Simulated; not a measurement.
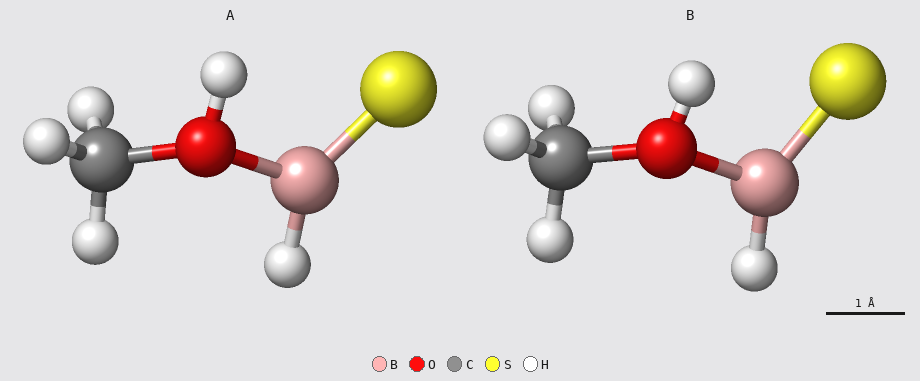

Two geometries of CH5BOS (started from a transition state, displaced along its imaginary mode), drawn at one scale. One is the start of a relaxation, the other its converged end. The picture is a ball-and-stick view, seen at a tilt.

Level of theory: RKS PBE0-D4/def2-TZVP. (force threshold 0.005 eV/Å; at most 200 steps)

> Which one is relaxed?

Structure A is the relaxed one. The atom that moves furthest after the best rigid fit is an H atom (0.20 Å). By element the largest moves are H 0.20 Å, S 0.18 Å, B 0.03 Å, C 0.03 Å, O 0.03 Å. Among the contacts that change: H–O 0.894 → 0.979 Å, C–O 1.458 → 1.443 Å, B–O 1.568 → 1.576 Å, B–S 1.684 → 1.678 Å. Bond angles that change, for instance: B–O–H 91.5° → 100.6°, O–B–S 105.5° → 112.5°, O–B–H 111.8° → 107.2°. The energy falls by 0.328 eV in 9 geometry steps. The largest force component goes from 4.6 to 0.0033 eV/Å. The run took 23 s on 4 threads of Arm Neoverse V1 (shared host).
